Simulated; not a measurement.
**KTa3: structure types compared**

2 trial structures of KTa3 are relaxed, then compared.

Method: DFT PBE, scalar-relativistic, plane waves, PAW.

**1. The structure to begin with**

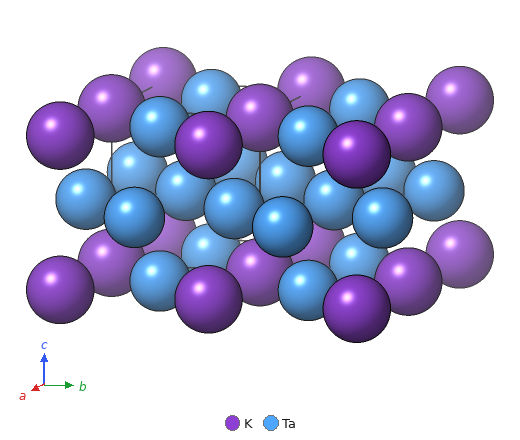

The starting structure, seen slightly off an axis (potassium purple, tantalum blue). 2×2×1 cells are drawn. Atoms on the faces are drawn again on the opposite ones.

Structure file:

```
K Ta
1.0
     4.39192    0.00000    0.00000
     0.00000    4.39192    0.00000
     0.00000    0.00000    4.39192
K Ta
1 3
Direct
  0.00000 0.00000 0.00000
  0.00000 0.50000 0.50000
  0.50000 0.00000 0.50000
  0.50000 0.50000 0.00000
```

This is candidate A: Cu3Au (L1_2) type (Pm-3m, No. 221).

**2. Quick check of gap, pressure and forces (candidate A)**

The input, input.yaml:

```yaml
crystal:
  lattice:
    - [4.391916834, 0.0, 0.0]
    - [0.0, 4.391916834, 0.0]
    - [0.0, 0.0, 4.391916834]
  atoms:
    - { symbol: K, position: [0.0, 0.0, 0.0] }
    - { symbol: Ta, position: [0.0, 0.5, 0.5] }
    - { symbol: Ta, position: [0.5, 0.0, 0.5] }
    - { symbol: Ta, position: [0.5, 0.5, 0.0] }
basis:
  ecutwfc: 420
kpoints:
  mp_grid: { grid: [4, 4, 4] }
hamiltonian:
  xc: pbe
scf:
  occupations: { method: gaussian, width: 0.1 }
  lower_state_search: "off"
output:
  forces: true
  stress: true
  eigenvalues: true
```

Started as:

```sh
$ dft run input.yaml --threads 1 --pin off --max-ram 2560MiB --backend cpu --events-out ev --progress --plain --runs-dir out
```

Log (excerpt; [...] marks lines left out):

```text
[...]
SCF converged after 6 iterations
Free energy (F): -31328.072554 eV
[...]
E sigma→0 (E₀):  -31328.049093 eV
Entropy (-TS):   -0.046922 eV (-11.730 meV/atom)
Fermi energy:    14.346013 eV
[...]
--- Forces (eV/Å), atoms counted from 1 ---
  atom   1  K     -0.00000000    -0.00000000    -0.00000000
  atom   2  Ta     0.00000000     0.00000000    -0.00000000
  atom   3  Ta     0.00000000    -0.00000000    -0.00000000
  atom   4  Ta     0.00000000    -0.00000000     0.00000000
[...]
--- Stress (GPa, compression-positive) ---
       -0.927706      -0.000000      -0.000000
        0.000000      -0.927706       0.000000
        0.000000       0.000000      -0.927706
  P = ⅓ Tr σ = -0.9277 GPa (-9.277 kbar)
--- Band table (eV; the first three rows and the last of 10) ---
[...]
```

Run time: 1.7 s. Hardware: 1 thread of Arm Neoverse V1, shared host; peak memory 0.3 GiB.

From the probe: pressure -0.9 GPa, largest force 0.00 eV/Å, gap on this mesh none (metal). The gap decides the next run's mesh: 10×10×10 points.

**3. Relaxing cell and atoms (candidate A)**

Changes to input.yaml since step 2:

```diff
@@ -13,3 +13,3 @@
 kpoints:
-  mp_grid: { grid: [4, 4, 4] }
+  mp_grid: { grid: [10, 10, 10] }
 hamiltonian:
@@ -18,3 +18,2 @@
   occupations: { method: gaussian, width: 0.1 }
-  lower_state_search: "off"
 output:
@@ -23 +22,10 @@
   eigenvalues: true
+  write_density: true
+  write_potential: true
+  elf: true
+  volumetric_format: npy
+relax:
+  adjacent_minimum: "off"
+  f_tol: 0.01
+  max_steps: 80
+  cell: { stress_tol: 0.05 }
```

Started as:

```sh
$ dft run input.yaml --threads 1 --pin off --max-ram 2560MiB --backend cpu --events-out ev --progress --plain --runs-dir out
```

Log:

```text
Warning: RAYON_NUM_THREADS=1 ignored (pool sized by the plan → 1); use --threads N
Engine: dft, aarch64-unknown-linux-gnu
Pseudopotentials: kind: paw
Pseudopotential: K, paw, valence charge 9, recommended cutoff 420 eV (normal), K.paw
Pseudopotential: Ta, paw, valence charge 13, recommended cutoff 420 eV (normal), Ta.paw
Functional definition: PBE
  parameter kappa = 0.804
  parameter beta = 0.06672455060314922
  exchange = pbe_x(kappa = kappa, mu = beta*pi^2/3)
  correlation = pbe_c(beta = beta)
Crystal: 4 atoms, lattice volume = 84.715 Å³
Basis set: ecut = 420 eV, 1647 PW (Γ), exchange–correlation on 60×60×60 points (8 copies of the dense FFT grid, shifted against one another)
Bands: 29, of which v1, the nominal top of the filled ones, is band 24 counted from 1 (23 counted from 0)
Symmetry: 48 space group operations
Space group: Pm-3m (ITA 221), of the structure as read, at distance tolerance 4.4e-5 Å
k-points: 56 of 1000
Non-local potential: K, projectors of the file, l = 0: 3, l = 1: 2, l = 2: 2
Non-local potential: Ta, projectors of the file, l = 0: 3, l = 1: 2, l = 2: 2, l = 3: 1
PAW form: soft (Blöchl's): semilocal exchange-correlation on the pseudo side does not see the compensation charge
PAW one-centre angular grid: K, 110 points (default); XC on 64 Gauss nodes
PAW one-centre angular grid: Ta, 590 points (default); XC on 64 Gauss nodes
Initial density: superposition of atomic densities (neutral atoms: chi_scale 0, normalization atom), corrected by the library's trained network
Initial wavefunctions: pseudopotential atomic-orbital guess
Functional: x = pbe(κ = 0.804, μ = 0.2195149727645171), c = pbe(β = 0.06672455060314922)
SCF iter   1: F=—  HF=-31328.085683 eV  |F-HF|=—  |Δ(HF+E_count)|=         —  Δρ=7.06e-3  dr2=3.96e-2  ethr=1.77e-3  ⟨swp⟩=4.7  Hψ=6628  notcnv=0
preconditioner: auto → Kerker (q_TF=auto, 2.482 Å⁻¹)  [metal: Δε(μ)=0.019 eV  Ē_g=6.091 eV  σ=0.100 eV  W_gap=0.11  n_scr=26 (ndim 8)  ℏωp=18.9 eV  f_vac=0.000  D(μ)=7.69/eV (n_scr^D=92)]
SCF iter   2: F=—  HF=-31328.078976 eV  |F-HF|=—  |Δ(HF+E_count)|=   6.71e-3  Δρ=4.05e-3  dr2=1.68e-2  ethr=8.26e-5  ⟨swp⟩=1.1  Hψ=2076  notcnv=0  defer=2
SCF iter   3: F=—  HF=-31328.074349 eV  |F-HF|=—  |Δ(HF+E_count)|=   4.63e-3  Δρ=8.01e-4  dr2=1.03e-3  ethr=3.49e-5  ⟨swp⟩=2.0  Hψ=2183  notcnv=0  defer=2
SCF iter   4: F=—  HF=-31328.074029 eV  |F-HF|=—  |Δ(HF+E_count)|=   3.20e-4  Δρ=2.77e-4  dr2=2.75e-5  ethr=2.15e-6  ⟨swp⟩=2.0  Hψ=2143  notcnv=0  defer=2
SCF iter   5: F=—  HF=-31328.074095 eV  |F-HF|=—  |Δ(HF+E_count)|=   6.53e-5  Δρ=3.52e-5  dr2=9.86e-7  ethr=5.73e-8  ⟨swp⟩=2.0  Hψ=2064  notcnv=0  defer=3
SCF iter   6: F=-31328.074095 eV  HF=-31328.074095 eV  |F-HF|=1.14e-8  |Δ(HF+E_count)|=   1.16e-7  Δρ=6.16e-6  dr2=4.10e-8  ethr=2.08e-10  ⟨swp⟩=10.8  Hψ=11189  notcnv=0
SCF 1 converged in 6 iterations: F = -31328.074095 eV  dr2 = 4.10e-8
relax step   1: F+E_penalty+E_count = -31328.07409462 eV  Δ(F+E_penalty+E_count) = +0.000e0 eV  max|allowed force component| = 1.386e-28 eV/Å  Δτ_max = 0.0000 Å  P = -1.168 GPa  Ω = 84.715 Å³  (6 SCF iters, dr2 threshold 1.00e-7 eV, accepted)
Crystal: 4 atoms, lattice volume = 82.398 Å³
Basis set: ecut = 420 eV, 1575 PW (Γ), exchange–correlation on 60×60×60 points (8 copies of the dense FFT grid, shifted against one another)
Initial density: handed on by an earlier stage of this run
Initial wavefunctions: those handed on with the density
iter 1 solved again at ethr=5.43e-6 eV; its pass at ethr=3.10e-3 eV (dr2=2.60e-3 eV) is discarded
SCF iter   1: F=—  HF=-31328.071583 eV  |F-HF|=—  |Δ(HF+E_count)|=         —  Δρ=1.08e-3  dr2=2.23e-3  ethr=5.43e-6  ⟨swp⟩=2.7  Hψ=9319  notcnv=0
preconditioner: auto → Kerker (q_TF=auto, 2.493 Å⁻¹)  [metal: Δε(μ)=0.013 eV  Ē_g=6.229 eV  σ=0.100 eV  W_gap=0.07  n_scr=18 (ndim 8)  ℏωp=19.2 eV  f_vac=0.000  D(μ)=7.97/eV (n_scr^D=92)]
SCF iter   2: F=—  HF=-31328.071292 eV  |F-HF|=—  |Δ(HF+E_count)|=   2.92e-4  Δρ=6.47e-4  dr2=9.14e-4  ethr=4.64e-6  ⟨swp⟩=1.0  Hψ=1625  notcnv=0
SCF iter   3: F=—  HF=-31328.071047 eV  |F-HF|=—  |Δ(HF+E_count)|=   2.45e-4  Δρ=1.72e-4  dr2=3.48e-5  ethr=1.90e-6  ⟨swp⟩=2.0  Hψ=2109  notcnv=0
SCF iter   4: F=—  HF=-31328.071107 eV  |F-HF|=—  |Δ(HF+E_count)|=   6.01e-5  Δρ=3.88e-5  dr2=8.43e-7  ethr=7.25e-8  ⟨swp⟩=2.0  Hψ=2117  notcnv=0
iter 5 did not close the SCF: its close was put off for the readings that it lacked (scf_convergence_deferred on its scf_iter line)
SCF iter   5: F=-31328.071107 eV  HF=-31328.071107 eV  |F-HF|=1.57e-9  |Δ(HF+E_count)|=   2.20e-7  Δρ=4.53e-6  dr2=1.58e-8  ethr=1.76e-9  ⟨swp⟩=2.2  Hψ=2321  notcnv=0
SCF iter   6: F=-31328.071107 eV  HF=-31328.071107 eV  |F-HF|=3.53e-10  |Δ(HF+E_count)|=   4.83e-9  Δρ=9.84e-7  dr2=9.01e-10  ethr=3.30e-11  ⟨swp⟩=5.6  Hψ=9080  notcnv=0
SCF 2 converged in 6 iterations: F = -31328.071107 eV  dr2 = 9.01e-10
relax step   2: F+E_penalty+E_count = -31328.07110703 eV  Δ(F+E_penalty+E_count) = +2.988e-3 eV  max|allowed force component| = 8.940e-30 eV/Å  Δτ_max = 0.0000 Å  P = +1.708 GPa  Ω = 82.398 Å³  energy of the carried Pulay correction = +4.875e-4 eV  (6 SCF iters, dr2 threshold 4.00e-7 eV, rejected (line search))
Crystal: 4 atoms, lattice volume = 83.758 Å³
iter 1 solved again at ethr=1.89e-6 eV; its pass at ethr=3.10e-3 eV (dr2=9.07e-4 eV) is discarded
SCF iter   1: F=—  HF=-31328.078020 eV  |F-HF|=—  |Δ(HF+E_count)|=         —  Δρ=6.40e-4  dr2=8.02e-4  ethr=1.89e-6  ⟨swp⟩=2.7  Hψ=8899  notcnv=0
preconditioner: auto → Kerker (q_TF=auto, 2.487 Å⁻¹)  [metal: Δε(μ)=0.013 eV  Ē_g=6.214 eV  σ=0.100 eV  W_gap=0.07  n_scr=18 (ndim 8)  ℏωp=19.0 eV  f_vac=0.000  D(μ)=8.06/eV (n_scr^D=92)]
SCF iter   2: F=—  HF=-31328.077915 eV  |F-HF|=—  |Δ(HF+E_count)|=   1.05e-4  Δρ=3.83e-4  dr2=3.33e-4  ethr=1.67e-6  ⟨swp⟩=1.0  Hψ=1624  notcnv=0
SCF iter   3: F=—  HF=-31328.077827 eV  |F-HF|=—  |Δ(HF+E_count)|=   8.84e-5  Δρ=1.03e-4  dr2=1.26e-5  ethr=6.93e-7  ⟨swp⟩=2.0  Hψ=2120  notcnv=0
SCF iter   4: F=—  HF=-31328.077881 eV  |F-HF|=—  |Δ(HF+E_count)|=   5.44e-5  Δρ=2.30e-5  dr2=3.16e-7  ethr=2.63e-8  ⟨swp⟩=2.0  Hψ=2081  notcnv=0
SCF iter   5: F=—  HF=-31328.077883 eV  |F-HF|=—  |Δ(HF+E_count)|=   1.65e-6  Δρ=2.81e-6  dr2=6.15e-9  ethr=6.59e-10  ⟨swp⟩=2.2  Hψ=2396  notcnv=0
SCF iter   6: F=—  HF=-31328.077883 eV  |F-HF|=—  |Δ(HF+E_count)|=   1.64e-9  Δρ=6.39e-7  dr2=3.96e-10  ethr=1.28e-11  ⟨swp⟩=2.0  Hψ=2321  notcnv=0
SCF iter   7: F=-31328.077883 eV  HF=-31328.077883 eV  |F-HF|=7.28e-12  |Δ(HF+E_count)|=  3.27e-11  Δρ=1.25e-7  dr2=1.50e-11  ethr=1.00e-12  ⟨swp⟩=6.1  Hψ=7448  notcnv=0
SCF 3 converged in 7 iterations: F = -31328.077883 eV  dr2 = 1.50e-11
relax step   3: F+E_penalty+E_count = -31328.07788261 eV  Δ(F+E_penalty+E_count) = -3.788e-3 eV  max|allowed force component| = 1.229e-29 eV/Å  Δτ_max = 0.0000 Å  P = -0.023 GPa  Ω = 83.758 Å³  energy of the carried Pulay correction = +1.997e-4 eV  (7 SCF iters, accepted)
Initial wavefunctions: pseudopotential atomic-orbital guess (no wavefunctions were taken with the density)
iter 1 solved again at ethr=4.85e-9 eV; its pass at ethr=3.10e-3 eV (dr2=2.33e-6 eV) is discarded
SCF iter   1: F=—  HF=-31328.077626 eV  |F-HF|=—  |Δ(HF+E_count)|=         —  Δρ=1.75e-5  dr2=2.98e-8  ethr=4.85e-9  ⟨swp⟩=3.9  Hψ=12020  notcnv=0
preconditioner: auto → Kerker (q_TF=auto, 2.487 Å⁻¹)  [metal: Δε(μ)=0.015 eV  Ē_g=6.203 eV  σ=0.100 eV  W_gap=0.09  n_scr=18 (ndim 8)  ℏωp=19.0 eV  f_vac=0.000  D(μ)=7.99/eV (n_scr^D=92)]
SCF iter   2: F=—  HF=-31328.077685 eV  |F-HF|=—  |Δ(HF+E_count)|=   5.91e-5  Δρ=9.07e-6  dr2=7.96e-9  ethr=6.21e-11  ⟨swp⟩=2.0  Hψ=2797  notcnv=0
SCF iter   3: F=—  HF=-31328.077685 eV  |F-HF|=—  |Δ(HF+E_count)|=   1.02e-8  Δρ=4.73e-7  dr2=6.43e-11  ethr=1.66e-11  ⟨swp⟩=2.0  Hψ=2788  notcnv=0
iter 4 did not close the SCF: its close was put off for the readings that it lacked (scf_convergence_deferred on its scf_iter line)
SCF iter   4: F=-31328.077685 eV  HF=-31328.077685 eV  |F-HF|=7.28e-12  |Δ(HF+E_count)|=  5.46e-11  Δρ=1.69e-7  dr2=1.23e-11  ethr=1.00e-12  ⟨swp⟩=1.0  Hψ=1624  notcnv=0
iter 5 did not close the SCF: its close was put off for the readings that it lacked (scf_convergence_deferred on its scf_iter line)
SCF iter   5: F=-31328.077685 eV  HF=-31328.077685 eV  |F-HF|=7.28e-12  |Δ(HF+E_count)|=  3.64e-12  Δρ=2.16e-8  dr2=1.54e-13  ethr=1.00e-12  ⟨swp⟩=1.0  Hψ=1624  notcnv=0
iter 6 did not close the SCF: its close was put off for the readings that it lacked (scf_convergence_deferred on its scf_iter line)
SCF iter   6: F=-31328.077685 eV  HF=-31328.077685 eV  |F-HF|=0.00e0  |Δ(HF+E_count)|=  3.64e-12  Δρ=4.89e-9  dr2=1.20e-14  ethr=1.00e-12  ⟨swp⟩=1.0  Hψ=1624  notcnv=0
iter 7 did not close the SCF: its close was put off for the readings that it lacked (scf_convergence_deferred on its scf_iter line)
SCF iter   7: F=-31328.077685 eV  HF=-31328.077685 eV  |F-HF|=3.64e-12  |Δ(HF+E_count)|=  7.28e-12  Δρ=1.15e-9  dr2=1.54e-15  ethr=1.00e-12  ⟨swp⟩=1.0  Hψ=1624  notcnv=0
SCF iter   8: F=-31328.077685 eV  HF=-31328.077685 eV  |F-HF|=1.09e-11  |Δ(HF+E_count)|=  3.64e-12  Δρ=3.09e-10  dr2=1.27e-16  ethr=1.00e-12  ⟨swp⟩=2.7  Hψ=3975  notcnv=0
SCF 4 converged in 8 iterations: F = -31328.077685 eV  dr2 = 1.27e-16
relax step   4: F+E_penalty+E_count = -31328.07768483 eV  Δ(F+E_penalty+E_count) = +1.978e-4 eV  max|allowed force component| = 9.861e-30 eV/Å  Δτ_max = 0.0000 Å  P = -0.027 GPa  Ω = 83.758 Å³  stress off target by 2.65e-2 GPa  SCF on the basis re-selected at this cell (its energy is not comparable with the rows above)  (8 SCF iters)
basis re-selected at this cell: Δ(F+E_penalty+E_count) = +1.978e-4 eV, ΔP = -0.003 GPa vs the last step (what re-selecting the basis moved, of the pressure what is left beyond the Pulay correction that the steps carried, after the strain that the cell walked since its last selection, with what the two solves' SCF thresholds leave and, on support functions, any second-order correction that the steps lacked; it is no measure of the basis error at this ecutwfc). This SCF's stress stands 2.65e-2 GPa from its target on what of the cell is left free (relax.cell.stress_tol is 5.00e-2 GPa) and its largest allowed force component is 9.86e-30 eV/Å (relax.f_tol is 1.00e-2 eV/Å): within both
SCF converged after 8 iterations
Free energy (F): -31328.077685 eV
Harris-Foulkes:  -31328.077685 eV  (|F-HF|=1.09e-11)
Internal energy: -31328.037713 eV  (E = F + TS)
E sigma→0 (E₀):  -31328.057699 eV
Entropy (-TS):   -0.039972 eV (-9.993 meV/atom)
Fermi energy:    14.586152 eV
--- Per-component energies (eV) ---
  E_band       = -501.329628
  E_kinetic    = 1346.974717
  E_local      = -2402.305830  (includes V_loc(G=0)·N_el)
  E_nonlocal   = 57.295141
  E_hartree    = 817.033419
  E_xc         = -786.556566
  E_vxc        = -771.928608  (∫ρ·V_xc dr)
  E_paw        = -25970.241799  (= ΣΔE_a)
  E_vpaw       = -365.432325  (= ΣTr[D̂ρ^β])
  E_aug_tail   = 0.000441  (compensation charges beyond the density's cutoff)
  E_ewald      = -4390.237235
  E_smearing   = -0.039972  (= −TS)
  E_closure    = 0.000000  (closes the sum)
  Σ components = -31328.077685   (vs F -31328.077685, Δ=0.00e0)
--- Forces (eV/Å), atoms counted from 1 ---
  atom   1  K     -0.00000000    -0.00000000     0.00000000
  atom   2  Ta     0.00000000    -0.00000000    -0.00000000
  atom   3  Ta     0.00000000    -0.00000000     0.00000000
  atom   4  Ta     0.00000000     0.00000000     0.00000000
  max |Σ_I F_I| component: 1.53e-29 eV/Å
--- Stress (GPa, compression-positive) ---
       -0.026537       0.000000       0.000000
        0.000000      -0.026537      -0.000000
        0.000000      -0.000000      -0.026537
  P = ⅓ Tr σ = -0.0265 GPa (-0.265 kbar)
--- Band table (eV; the first three rows and the last of 56) ---
  k-point 0: bands = ["-53.4298", "-53.3764", "-53.3764", "-20.1165", "-20.1165", "-20.1165", "-19.8829", "-19.8829", "-19.8829", "-19.6065", "-19.6065", "-19.6065", "-15.3422", "0.9508", "0.9508", "0.9508", "7.8307", "11.4067", "11.4111", "11.4111", "12.1883", "12.1883", "12.1883", "15.8785", "15.8785", "15.8785", "17.9032", "17.9032", "17.9032"]
  k-point 1: bands = ["-53.4286", "-53.3776", "-53.3764", "-20.1101", "-20.1101", "-20.1077", "-19.8849", "-19.8849", "-19.8837", "-19.6185", "-19.6112", "-19.6112", "-15.3395", "0.9225", "0.9462", "0.9462", "7.9585", "11.4526", "11.5021", "11.5211", "12.2348", "12.2707", "12.2707", "15.7718", "15.9146", "15.9146", "17.4818", "17.5333", "17.5333"]
  k-point 2: bands = ["-53.4253", "-53.3809", "-53.3764", "-20.0919", "-20.0919", "-20.0821", "-19.8913", "-19.8913", "-19.8857", "-19.6523", "-19.6239", "-19.6239", "-15.3323", "0.8502", "0.9342", "0.9342", "8.3265", "11.5471", "11.7617", "11.8407", "12.3682", "12.5146", "12.5146", "15.4874", "15.9601", "15.9601", "16.5686", "16.8442", "16.8442"]
  k-point 55: bands = ["-53.3940", "-53.3940", "-53.3940", "-20.1726", "-20.1336", "-20.1336", "-20.1336", "-19.7224", "-19.7224", "-19.7224", "-19.5644", "-19.5644", "-15.3266", "0.8616", "0.8616", "0.8616", "10.7593", "10.7593", "10.7593", "12.2798", "14.5508", "14.5508", "14.5508", "14.8590", "15.7018", "15.7018", "15.7018", "16.4679", "16.4679"]
--- Relaxed structure (3 steps of the walk, 2 accepted, 1 SCFs on fresh bases) ---
  F+E_penalty+E_count = -31328.07768483 eV   max|allowed force component| = 9.861e-30 eV/Å   (the final SCF, on the basis selected at the relaxed cell)
  cell:  # Å, volume = 83.7584 Å³
    - [4.375317024599078, 1.2839532962581572e-34, -1.2839532962581572e-34]
    - [1.2839532962581572e-34, 4.375317024599078, -6.419766481290786e-35]
    - [6.419766481290786e-35, -6.419766481290786e-35, 4.375317024599078]
  atoms:
    - { symbol: K, position: [-4.598995019570066e-46, -5.276173148016245e-47, -4.445279738879829e-47] }
    - { symbol: Ta, position: [1.9816946666507575e-46, 0.5, 0.5] }
    - { symbol: Ta, position: [0.5, 2.0357112414417208e-47, 0.5] }
    - { symbol: Ta, position: [0.5, 0.5, 2.8662728751028706e-47] }
```

It took 38 s on 1 thread of Arm Neoverse V1, shared host; peak memory 0.39 GiB.

Step by step:

| step | energy from step 1 (eV/cell) | largest force component (eV/Å) | pressure (GPa) | volume (Å³) |
| --- | --- | --- | --- | --- |
| 1 | 0.0000 | 0.0000 | -1.17 | 84.72 |
| 2 | 0.0030 | 0.0000 | 1.71 | 82.40 |
| 3 | -0.0038 | 0.0000 | -0.02 | 83.76 |
| 4 | -0.0036 | 0.0000 | -0.03 | 83.76 |

Step 1 is the start. Step 4 repeats the geometry before it on a plane-wave basis chosen anew for that cell, so its energy need not be comparable with the rows above. Step 2 was tried and not accepted.

|  | before | after | change |
| --- | --- | --- | --- |
| a (Å) | 4.392 | 4.375 | -0.4 % |
| b (Å) | 4.392 | 4.375 | -0.4 % |
| c (Å) | 4.392 | 4.375 | -0.4 % |
| volume (Å³/atom) | 21.18 | 20.94 | -1.1 % |
| shortest distance (Å) | 3.106 | 3.094 | -0.4 % |
| space group (0.01 Å) | Pm-3m | Pm-3m | same |

Forces and stress were held to the start's 48 operations: a distortion of lower symmetry was not tested.

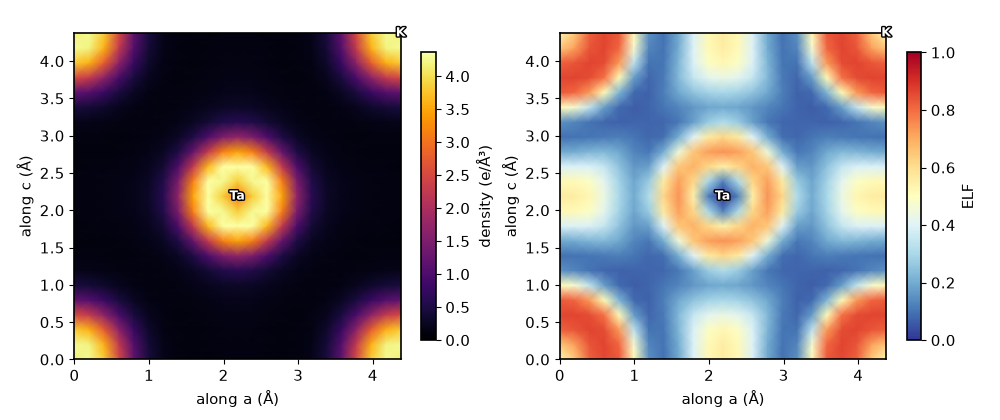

Density (left) and ELF (right) in a lattice plane of the grid's cell (edges 4.38 and 4.38 Å, at 0.000 of the third edge), which holds K and Ta. Only atoms in the plane are labelled. Both are smooth fields of the valence electrons: close to the nuclei they are not physical.

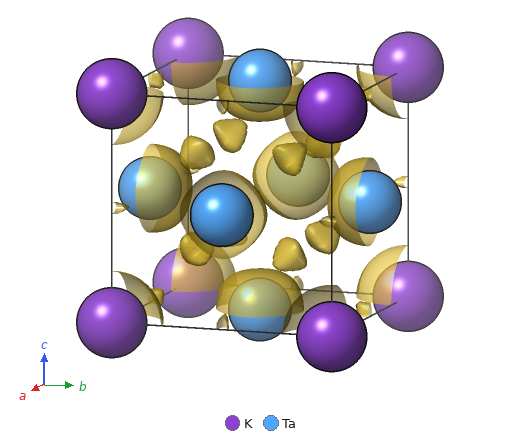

Surface of ELF = 0.55, drawn in one cell.

Maxima of ELF outside the ion cores: 0.61 between the atoms, 1.8 Å from Ta.

**4. Variant: ecutrho_ratio 9**

Changes to input.yaml since step 3:

```diff
@@ -12,2 +12,3 @@
   ecutwfc: 420
+  ecutrho_ratio: 9
 kpoints:
@@ -20,8 +21,4 @@
   forces: true
+  eigenvalues: true
   stress: true
-  eigenvalues: true
-  write_density: true
-  write_potential: true
-  elf: true
-  volumetric_format: npy
 relax:
```

Started as:

```sh
$ dft run input.yaml --threads 1 --pin off --max-ram 2560MiB --backend cpu --events-out ev --progress --plain --runs-dir out
```

Log (excerpt; [...] marks lines left out):

```text
Warning: RAYON_NUM_THREADS=1 ignored (pool sized by the plan → 1); use --threads N
[...]
Pseudopotentials: kind: paw
Pseudopotential: K, paw, valence charge 9, recommended cutoff 420 eV (normal), K.paw
Pseudopotential: Ta, paw, valence charge 13, recommended cutoff 420 eV (normal), Ta.paw
Functional definition: PBE
[...]
Crystal: 4 atoms, lattice volume = 84.715 Å³
[...]
  cell:  # Å, volume = 83.7584 Å³
    - [4.375316883399317, -3.209883240645393e-34, -9.62964972193618e-35]
    - [-3.209883240645393e-34, 4.375316883399317, 0.0]
    - [3.209883240645393e-35, 0.0, 4.375316883399317]
  atoms:
    - { symbol: K, position: [-2.135396061480591e-46, 8.308934091364166e-48, 1.246340113704625e-47] }
    - { symbol: Ta, position: [4.569893101315636e-47, 0.5, 0.5] }
    - { symbol: Ta, position: [0.5, -1.4956791317675927e-47, 0.5] }
    - { symbol: Ta, position: [0.5, 0.5, -2.0772727326836545e-47] }
```

Run time: 36 s. Hardware: 1 thread of Arm Neoverse V1, shared host; peak memory 0.46 GiB.

```csv
run,ending,energy change,pressure (GPa),gap (eV),force (eV/Å),cycles,time
step 3,converged,0,0.0,0.00,0.00,-,38 s
variant,converged,0.0 meV/atom,0.0,0.00,0.00,-,36 s
```

Changing the numerical grids hardly moves the energy: 0.0 meV/atom.

**5. Candidate B: BiF3 (D0_3) type (Fm-3m, No. 225)**

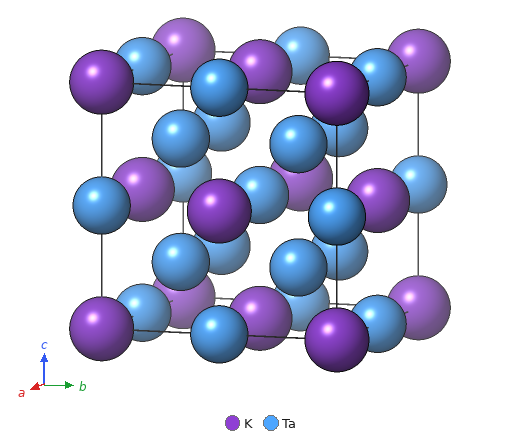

The start of candidate B, seen slightly off an axis (potassium purple, tantalum blue); 1×1×1 cells, with atoms on the faces drawn twice.

```
CELL_PARAMETERS angstrom
0.00000 3.67201 3.67201
3.67201 0.00000 3.67201
3.67201 3.67201 0.00000
ATOMIC_POSITIONS crystal
K 0.00000 0.00000 0.00000
Ta 0.50000 0.50000 0.50000
Ta 0.25000 0.25000 0.25000
Ta 0.75000 0.75000 0.75000
```

(Part 1 of 4 ends here.)
